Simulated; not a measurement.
# C10H23ClSi: what the fields show

```xyz
35

C    -4.4052    1.3790    0.5168
C    -3.8127    0.8803   -0.8042
C    -3.5375   -0.6319   -0.8465
C    -2.5616   -1.1619    0.2154
C    -1.1585   -0.5473    0.1604
C    -0.1748   -1.1797    1.1511
C     1.2197   -0.5353    1.1755
C     2.0016   -0.6528   -0.1429
Si    3.7608    0.0330   -0.0990
C     4.6176   -0.1974   -1.7590
C     3.7983    1.8332    0.4524
Cl    4.8307   -1.0852    1.3379
H    -5.3372    0.8313    0.7731
H    -3.7019    1.2453    1.3650
H    -4.6561    2.4582    0.4669
H    -4.5059    1.1331   -1.6358
H    -2.8757    1.4387   -1.0240
H    -4.5039   -1.1751   -0.7460
H    -3.1474   -0.8953   -1.8552
H    -2.9874   -1.0101    1.2328
H    -2.4747   -2.2649    0.0971
H    -1.2149    0.5470    0.3600
H    -0.7650   -0.6431   -0.8768
H    -0.0714   -2.2655    0.9234
H    -0.6112   -1.1279    2.1736
H     1.1156    0.5390    1.4504
H     1.8194   -0.9976    1.9892
H     1.4735   -0.1243   -0.9694
H     2.0672   -1.7188   -0.4579
H     4.6252   -1.2657   -2.0553
H     4.0899    0.3780   -2.5488
H     5.6676    0.1559   -1.7162
H     4.8390    2.2134    0.4873
H     3.2203    2.4659   -0.2540
H     3.3567    1.9486    1.4625
```

Geometry: PBE-D4/def2-SVP; not at a stationary point (largest force 0.5 eV/Å).

Method: RKS PBE0-D4/def2-TZVP.

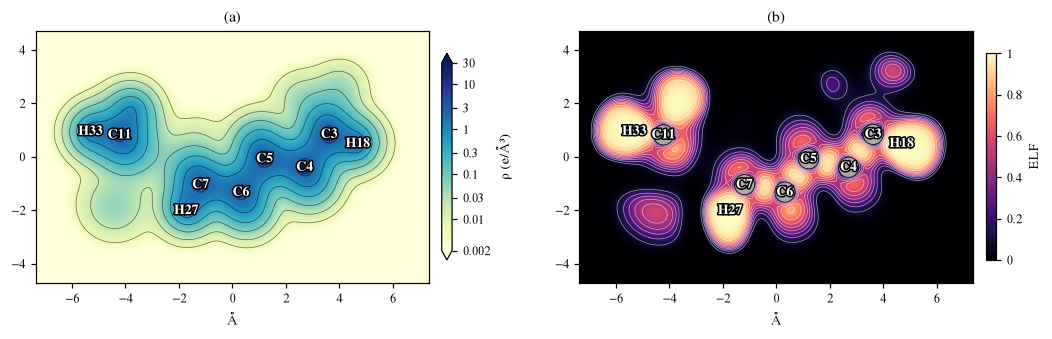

Figure 1. (a) total electron density; (b) electron localisation function on the plane of atoms C4, C3 and H18. Grey discs cover the atomic cores in the ELF map.

Interpret the plot.

The section cuts through C and H sites.
C–C (1.54 Å): ρ at the midpoint is about 1.6 e/Å³; the ELF peaks at about 0.95 between the atoms (localised, covalent bonding).
C–H (1.11 Å): ρ at the midpoint is about 1.9 e/Å³; the ELF climbs to about 1 towards the hydrogen, as it does in any bond to H: a covalent bond by its length.

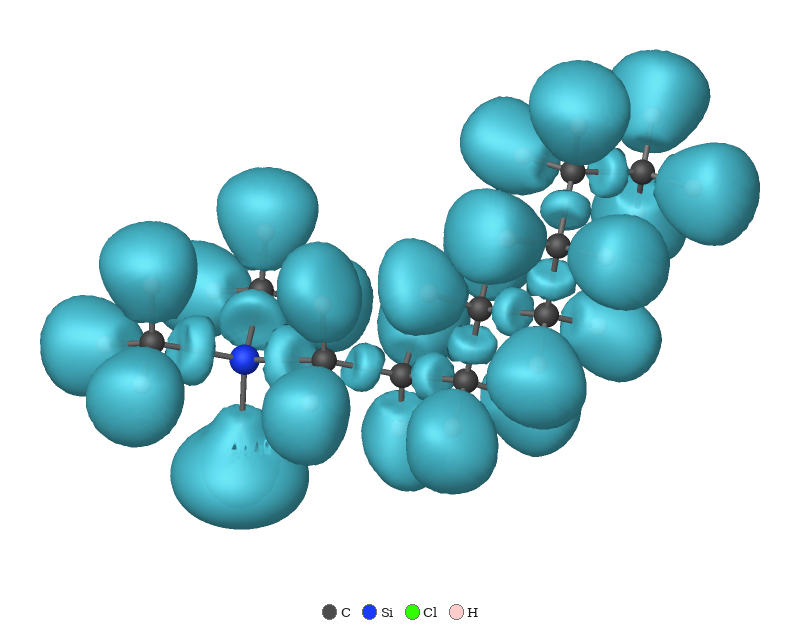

Figure 2. Isosurface of the electron localisation function at 0.8 (cyan), seen at a tilt. Core shells and regions of very low density are left out.

Identify the bonds, lone pairs and shells in this picture.

At this value the surface marks out seven regions between bonded C–C atoms (shared pairs), three regions between bonded C–Si atoms (shared pairs), 23 regions around hydrogen nuclei and one region on Cl in which the atom's valence shell and bonds are merged. Profiles from the grid: C–C (1.53 Å): the ELF peaks at about 0.95 between the atoms; a shared electron pair. C–Si (1.88 Å): the ELF peaks at about 0.95 between the atoms: a shared electron pair.

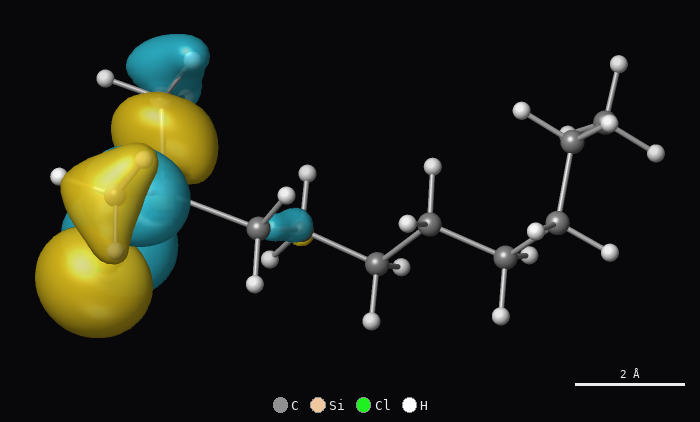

Figure 3. The HOMO−1 at ±0.1 Å⁻³ᐟ² (yellow and cyan are the two phases), seen across its widest extent.

Describe this orbital and give its energy.

By Hirshfeld shares it lies mainly on Cl12 (about 45 %), C10 (about 15 %), C11 (about 15 %) and Si9 (about 10 %). Its energy is −8.29 eV.

Timing: the PBE0-D4/def2-TZVP single point behind this (35 atoms in its input) took 51 s on 4 threads of Arm Neoverse V1. Launch command: `dft run in.yaml --threads 4 --pin off --events-out ev --progress --plain --max-ram 6963MiB`. The host was shared, and the program was a development build.
